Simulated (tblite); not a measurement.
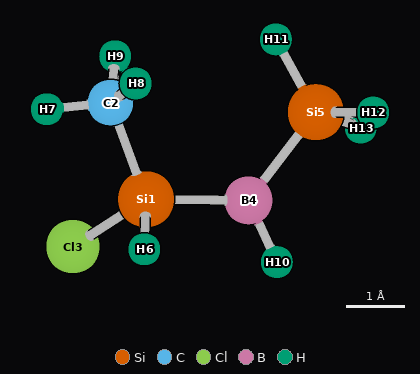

**Figure 1.** The structure as given in the input (ball-and-stick view, seen at a tilt; atoms are numbered from 1 in the order of the input). Bond lengths as drawn: B–H 1.18 Å, B–Si 1.90 to 1.93 Å, Cl–Si 2.07 Å, C–H 1.11 to 1.14 Å, C–Si 1.87 Å and H–Si 1.44 to 1.50 Å.

Run report: CH₈BClSi₂, geometry relaxation (part 1 of 2)

CH₈BClSi₂, computed with GFN2-xTB geometry optimisation, gas phase (tblite 0.8.0).

Input
```
{"job": {"kind": "relax", "xc": "GFN2-xTB", "basis": "xTB"}, "charge": 0, "multiplicity": 1}
Si    -1.012758    -0.870219     0.136380
C     -1.731027     0.840452    -0.093454
Cl    -1.741161    -2.192352    -1.274415
B      0.885884    -0.966723     0.112639
Si     2.120533     0.479193    -0.235638
H     -1.475054    -1.312298     1.459345
H     -2.840831     0.713074    -0.229990
H     -1.654054     1.504987     0.831581
H     -1.367967     1.362154    -1.001823
H      1.369609    -1.989251     0.464613
H      1.565611     1.565215    -0.999708
H      2.667434     0.909130     1.089162
H      3.257087    -0.097016    -0.977004
```

The first line tells a small driver script what to run in tblite; the rest is the geometry in Å.

Run on 1 CPU thread, shared host.

Launched with:
```bash
OMP_NUM_THREADS=1 python <driver script> task.json out
```

The program's output
```
step      E/eV     max force
  0    -420.40023    2.086
  1    -420.51615    0.810
  2    -420.55390    0.520
  3    -420.57823    0.579
  4    -420.62084    0.433
  5    -420.64137    0.445
  6    -420.65438    0.365
  7    -420.66442    0.274
  8    -420.67323    0.297
  9    -420.68041    0.219
 10    -420.68456    0.141
 11    -420.68657    0.119
 12    -420.68808    0.116
 13    -420.69015    0.176
 14    -420.69264    0.177
 15    -420.69466    0.137
 16    -420.69565    0.078
 17    -420.69612    0.062
 18    -420.69645    0.062
 19    -420.69672    0.044
 20    -420.69696    0.042
 21    -420.69720    0.053
 22    -420.69749    0.073
 23    -420.69784    0.067
 24    -420.69815    0.051
 25    -420.69838    0.037
 26    -420.69855    0.041
 27    -420.69874    0.050
 28    -420.69897    0.042
 29    -420.69921    0.043
 30    -420.69943    0.039
 31    -420.69960    0.037
 32    -420.69974    0.038
 33    -420.69987    0.032
 34    -420.69998    0.031
 35    -420.70008    0.024
 36    -420.70019    0.028
 37    -420.70029    0.025
 38    -420.70038    0.030
 39    -420.70047    0.031
 40    -420.70060    0.036
 41    -420.70074    0.045
 42    -420.70088    0.045
 43    -420.70099    0.030
 44    -420.70108    0.028
 45    -420.70120    0.041
 46    -420.70140    0.052
 47    -420.70167    0.071
 48    -420.70194    0.063
 49    -420.70212    0.033
 50    -420.70223    0.028
 51    -420.70232    0.037
 52    -420.70244    0.041
 53    -420.70260    0.045
 54    -420.70275    0.037
 55    -420.70288    0.028
 56    -420.70300    0.035
 57    -420.70314    0.044
 58    -420.70337    0.054
 59    -420.70366    0.066
 60    -420.70393    0.049
 61    -420.70410    0.025
 62    -420.70417    0.021
 63    -420.70423    0.022
 64    -420.70428    0.021
 65    -420.70433    0.018
 66    -420.70437    0.015
 67    -420.70439    0.013
 68    -420.70442    0.014
 69    -420.70445    0.023
 70    -420.70451    0.029
 71    -420.70458    0.024
 72    -420.70465    0.022
 73    -420.70472    0.019
 74    -420.70478    0.019
 75    -420.70485    0.024
 76    -420.70495    0.025
 77    -420.70504    0.022
 78    -420.70512    0.022
 79    -420.70520    0.025
 80    -420.70532    0.026
 81    -420.70548    0.026
 82    -420.70563    0.031
 83    -420.70574    0.029
 84    -420.70584    0.027
 85    -420.70595    0.027
 86    -420.70610    0.034
 87    -420.70631    0.054
 88    -420.70659    0.046
 89    -420.70688    0.047
 90    -420.70715    0.052
 91    -420.70739    0.055
 92    -420.70763    0.047
 93    -420.70786    0.049
 94    -420.70825    0.057
 95    -420.70869    0.056
 96    -420.70917    0.055
 97    -420.70953    0.042
 98    -420.70978    0.036
 99    -420.70991    0.047
100    -420.71009    0.039
101    -420.71027    0.029
102    -420.71046    0.024
103    -420.71056    0.027
104    -420.71066    0.029
105    -420.71076    0.027
106    -420.71087    0.033
107    -420.71098    0.030
108    -420.71108    0.030
109    -420.71117    0.028
110    -420.71127    0.025
111    -420.71138    0.048
112    -420.71150    0.052
113    -420.71165    0.041
114    -420.71180    0.032
115    -420.71196    0.034
116    -420.71215    0.048
117    -420.71249    0.067
118    -420.71282    0.069
119    -420.71320    0.076
120    -420.71339    0.072
121    -420.71344    0.083
122    -420.71392    0.090
123    -420.71416    0.029
124    -420.71441    0.030
125    -420.71480    0.049
126    -420.71506    0.046
127    -420.71540    0.041
128    -420.71575    0.028
129    -420.71589    0.031
130    -420.71602    0.033
131    -420.71615    0.058
132    -420.71635    0.054
133    -420.71656    0.046
134    -420.71688    0.032
135    -420.71693    0.021
136    -420.71703    0.027
137    -420.71711    0.028
138    -420.71722    0.028
139    -420.71735    0.022
140    -420.71742    0.019
141    -420.71747    0.022
142    -420.71750    0.018
143    -420.71753    0.011
144    -420.71755    0.008
```

Trajectory as extended XYZ (Å, eV, eV/Å), 25 frames, from step=0 to step=144
```
13
Properties=species:S:1:pos:R:3:forces:R:3 step=0 energy=-420.40023
Si   -1.0128   -0.8702    0.1364   -0.2270  -0.5850   0.1470
C    -1.7310    0.8405   -0.0935   -1.6400   1.2530   0.3050
Cl   -1.7412   -2.1924   -1.2744   -0.0940   0.2050   0.1180
B     0.8859   -0.9667    0.1126    0.8410  -0.6230   0.2240
Si    2.1205    0.4792   -0.2356    0.5520  -0.5630   0.5040
H    -1.4751   -1.3123    1.4593   -0.3340  -0.1220   0.1150
H    -2.8408    0.7131   -0.2300    0.8860   0.2840  -0.0070
H    -1.6541    1.5050    0.8316    0.2370  -0.8210  -1.3870
H    -1.3680    1.3622   -1.0018   -0.1410  -0.1850   0.7910
H     1.3696   -1.9893    0.4646   -0.0620   0.1630  -0.1100
H     1.5656    1.5652   -0.9997   -0.0180   0.5830  -0.2160
H     2.6674    0.9091    1.0892   -0.1050   0.1370  -0.4170
H     3.2571   -0.0970   -0.9770    0.1060   0.2750  -0.0680
13
Properties=species:S:1:pos:R:3:forces:R:3 step=6 energy=-420.65438
Si   -1.0236   -0.8878    0.1767   -0.0160  -0.1030   0.1010
C    -1.8092    0.8214   -0.1032    0.0290   0.2520   0.0280
Cl   -1.7733   -2.1562   -1.2593   -0.0470   0.0310   0.0150
B     0.9274   -1.0193    0.1428   -0.0040  -0.0330   0.0580
Si    2.1603    0.4483   -0.2368   -0.0060  -0.0590  -0.0440
H    -1.5575   -1.3432    1.4788   -0.1440  -0.0420  -0.0420
H    -2.8863    0.7712   -0.2549    0.1170   0.0130   0.0330
H    -1.6121    1.4682    0.7452   -0.1450  -0.0690   0.2500
H    -1.3781    1.3651   -0.9358   -0.0040  -0.1690  -0.3240
H     1.3991   -2.0458    0.4674   -0.0120   0.0180  -0.0450
H     1.6107    1.5994   -0.9791    0.0890  -0.0530   0.0690
H     2.6724    0.9626    1.0467    0.0420   0.0790  -0.0610
H     3.3134   -0.0375   -1.0069    0.1010   0.1360  -0.0370
13
Properties=species:S:1:pos:R:3:forces:R:3 step=12 energy=-420.68808
Si   -1.0358   -0.8892    0.2042    0.0470  -0.0780   0.0530
C    -1.8042    0.8301   -0.1008    0.0080  -0.0480   0.0330
Cl   -1.7934   -2.1374   -1.2509    0.0030   0.0220   0.0060
B     0.9296   -1.0315    0.1604   -0.0370   0.0420  -0.0110
Si    2.1771    0.4288   -0.2430   -0.0350   0.0490  -0.0520
H    -1.6238   -1.3648    1.4764   -0.0640  -0.0010  -0.0520
H    -2.8778    0.7865   -0.2539   -0.0460  -0.0720   0.0090
H    -1.6299    1.4588    0.7661    0.0340   0.1090  -0.0200
H    -1.3821    1.3268   -0.9697    0.0670  -0.0020   0.0160
H     1.4051   -2.0647    0.4589   -0.0480   0.0170  -0.0210
H     1.6399    1.5973   -0.9620   -0.0140  -0.0560  -0.0110
H     2.6859    0.9922    1.0180    0.0570  -0.0020   0.0440
H     3.3527    0.0135   -1.0222    0.0290   0.0210   0.0050
13
Properties=species:S:1:pos:R:3:forces:R:3 step=18 energy=-420.69645
Si   -1.0370   -0.8967    0.2250   -0.0240   0.0560   0.0110
C    -1.7973    0.8257   -0.0886    0.0180  -0.0200  -0.0080
Cl   -1.7964   -2.1245   -1.2481    0.0280   0.0120  -0.0100
B     0.9263   -1.0212    0.1625   -0.0100   0.0030   0.0120
Si    2.1838    0.4323   -0.2459    0.0010   0.0260  -0.0020
H    -1.6744   -1.3788    1.4653   -0.0140  -0.0290   0.0220
H    -2.8710    0.7632   -0.2460    0.0140   0.0170   0.0010
H    -1.6276    1.4872    0.7563    0.0090  -0.0080  -0.0130
H    -1.3654    1.3010   -0.9660   -0.0140  -0.0080   0.0020
H     1.3896   -2.0617    0.4460    0.0270  -0.0260  -0.0070
H     1.6349    1.5877   -0.9713   -0.0210   0.0020  -0.0150
H     2.7073    0.9938    1.0142    0.0010  -0.0120  -0.0010
H     3.3707    0.0383   -1.0218   -0.0140  -0.0140   0.0090
13
Properties=species:S:1:pos:R:3:forces:R:3 step=24 energy=-420.69815
Si   -1.0400   -0.8934    0.2428    0.0160  -0.0270  -0.0100
C    -1.7933    0.8254   -0.0879   -0.0190   0.0260   0.0070
Cl   -1.7767   -2.1112   -1.2521    0.0230   0.0000  -0.0130
B     0.9238   -1.0196    0.1721    0.0290   0.0000   0.0060
Si    2.1777    0.4388   -0.2474   -0.0030  -0.0440   0.0260
H    -1.6923   -1.3947    1.4688   -0.0050   0.0060   0.0030
H    -2.8669    0.7680   -0.2434   -0.0150   0.0020   0.0080
H    -1.6200    1.4938    0.7499    0.0130   0.0170   0.0060
H    -1.3648    1.2924   -0.9711    0.0170  -0.0150  -0.0040
H     1.3954   -2.0644    0.4349   -0.0100   0.0230  -0.0080
H     1.6216    1.5861   -0.9814    0.0030  -0.0030   0.0120
H     2.7129    0.9895    1.0140   -0.0240   0.0130  -0.0270
H     3.3659    0.0357   -1.0175   -0.0250   0.0010  -0.0060
13
Properties=species:S:1:pos:R:3:forces:R:3 step=30 energy=-420.69943
Si   -1.0404   -0.8922    0.2533   -0.0070  -0.0220   0.0080
C    -1.7922    0.8278   -0.0835    0.0120  -0.0020   0.0030
Cl   -1.7471   -2.1021   -1.2642    0.0130   0.0030  -0.0030
B     0.9230   -1.0194    0.1828   -0.0210  -0.0240  -0.0030
Si    2.1700    0.4345   -0.2448    0.0000   0.0100  -0.0070
H    -1.7053   -1.4026    1.4699    0.0020   0.0130  -0.0190
H    -2.8672    0.7759   -0.2356    0.0140   0.0050   0.0140
H    -1.6084    1.5057    0.7448   -0.0010  -0.0020   0.0000
H    -1.3598    1.2780   -0.9736   -0.0080   0.0040  -0.0050
H     1.3997   -2.0649    0.4255   -0.0150  -0.0160   0.0170
H     1.6132    1.5788   -0.9800   -0.0160   0.0190  -0.0090
H     2.7062    0.9963    1.0070    0.0070   0.0260   0.0280
H     3.3514    0.0306   -1.0200    0.0190  -0.0120  -0.0240
13
Properties=species:S:1:pos:R:3:forces:R:3 step=36 energy=-420.70019
Si   -1.0406   -0.8948    0.2579    0.0020   0.0270   0.0040
C    -1.7874    0.8283   -0.0801    0.0060  -0.0080  -0.0030
Cl   -1.7242   -2.0971   -1.2749   -0.0050  -0.0060  -0.0080
B     0.9222   -1.0241    0.1880   -0.0030   0.0090   0.0080
Si    2.1672    0.4344   -0.2437   -0.0070   0.0160  -0.0150
H    -1.7169   -1.4045    1.4674   -0.0030  -0.0010  -0.0140
H    -2.8634    0.7816   -0.2249    0.0020  -0.0070   0.0050
H    -1.5984    1.5119    0.7425    0.0190  -0.0140   0.0000
H    -1.3592    1.2704   -0.9765   -0.0060   0.0090   0.0030
H     1.3948   -2.0722    0.4277   -0.0010  -0.0080   0.0140
H     1.6032    1.5781   -0.9802    0.0030  -0.0240   0.0100
H     2.7018    1.0087    1.0062    0.0020  -0.0050  -0.0140
H     3.3442    0.0254   -1.0277   -0.0100   0.0120   0.0110
13
Properties=species:S:1:pos:R:3:forces:R:3 step=42 energy=-420.70088
Si   -1.0382   -0.8929    0.2598   -0.0100  -0.0250  -0.0360
C    -1.7802    0.8291   -0.0789   -0.0030   0.0080   0.0030
Cl   -1.7029   -2.0920   -1.2869   -0.0010   0.0040   0.0010
B     0.9221   -1.0273    0.1995    0.0100   0.0000   0.0020
Si    2.1601    0.4338   -0.2446    0.0080  -0.0150   0.0150
H    -1.7327   -1.4076    1.4547   -0.0090  -0.0100   0.0120
H    -2.8579    0.7834   -0.2091   -0.0040   0.0120   0.0090
H    -1.5756    1.5097    0.7420   -0.0020   0.0120   0.0010
H    -1.3633    1.2704   -0.9806    0.0010   0.0010  -0.0010
H     1.3867   -2.0789    0.4409    0.0190   0.0150   0.0130
H     1.5891    1.5710   -0.9814   -0.0160   0.0020  -0.0120
H     2.7006    1.0188    0.9972    0.0010  -0.0060  -0.0020
H     3.3353    0.0287   -1.0310    0.0070   0.0010  -0.0040
13
Properties=species:S:1:pos:R:3:forces:R:3 step=48 energy=-420.70194
Si   -1.0416   -0.9002    0.2475    0.0270   0.0190   0.0540
C    -1.7709    0.8327   -0.0753   -0.0070  -0.0010   0.0060
Cl   -1.6765   -2.0885   -1.3146   -0.0210  -0.0030  -0.0220
B     0.9226   -1.0328    0.2187   -0.0080  -0.0080  -0.0160
Si    2.1517    0.4297   -0.2443   -0.0080   0.0000  -0.0080
H    -1.7555   -1.4173    1.4339    0.0130  -0.0030  -0.0350
H    -2.8523    0.7993   -0.1772    0.0020   0.0110  -0.0060
H    -1.5403    1.5116    0.7408    0.0030  -0.0110   0.0010
H    -1.3716    1.2736   -0.9856   -0.0030  -0.0210   0.0020
H     1.3949   -2.0770    0.4781   -0.0040   0.0190   0.0180
H     1.5575    1.5518   -0.9875    0.0020   0.0030  -0.0030
H     2.7003    1.0297    0.9853    0.0020   0.0060   0.0130
H     3.3250    0.0337   -1.0382    0.0000  -0.0100  -0.0040
13
Properties=species:S:1:pos:R:3:forces:R:3 step=54 energy=-420.70275
Si   -1.0389   -0.9017    0.2441   -0.0280  -0.0120  -0.0140
C    -1.7664    0.8335   -0.0700    0.0090  -0.0060  -0.0030
Cl   -1.6675   -2.0792   -1.3339   -0.0020   0.0170  -0.0020
B     0.9238   -1.0355    0.2253   -0.0020   0.0150   0.0200
Si    2.1470    0.4280   -0.2463    0.0030   0.0280  -0.0240
H    -1.7700   -1.4309    1.4112    0.0070  -0.0160   0.0100
H    -2.8494    0.8130   -0.1577    0.0090  -0.0110   0.0100
H    -1.5152    1.5106    0.7416   -0.0050   0.0030  -0.0100
H    -1.3767    1.2653   -0.9883    0.0070   0.0050   0.0020
H     1.4002   -2.0687    0.5144   -0.0020  -0.0100   0.0100
H     1.5385    1.5412   -0.9937    0.0230  -0.0040   0.0100
H     2.6991    1.0369    0.9792   -0.0120  -0.0040  -0.0110
H     3.3186    0.0338   -1.0443   -0.0060  -0.0060   0.0020
13
Properties=species:S:1:pos:R:3:forces:R:3 step=60 energy=-420.70393
Si   -1.0430   -0.9118    0.2382    0.0230   0.0040  -0.0080
C    -1.7525    0.8323   -0.0615   -0.0010   0.0020   0.0070
Cl   -1.6462   -2.0472   -1.3771    0.0000  -0.0070  -0.0160
B     0.9217   -1.0326    0.2538   -0.0030  -0.0170  -0.0130
Si    2.1341    0.4290   -0.2574   -0.0110  -0.0390   0.0280
H    -1.7920   -1.4707    1.3781   -0.0130  -0.0090   0.0230
H    -2.8374    0.8287   -0.1160   -0.0060  -0.0070  -0.0130
H    -1.4687    1.5123    0.7359    0.0080   0.0080   0.0150
H    -1.3802    1.2504   -0.9934   -0.0100   0.0060  -0.0010
H     1.4024   -2.0531    0.5836   -0.0040   0.0280   0.0030
H     1.5180    1.5333   -1.0061    0.0070   0.0230  -0.0230
H     2.6867    1.0509    0.9604    0.0110   0.0100   0.0020
H     3.3005    0.0248   -1.0570   -0.0010  -0.0010  -0.0030
```

The GFN2-xTB geometry optimisation behind this (13 atoms in its input) took 2 s of wall time on one thread of AMD EPYC 9R45. The machine was shared with other jobs, which can slow a run.
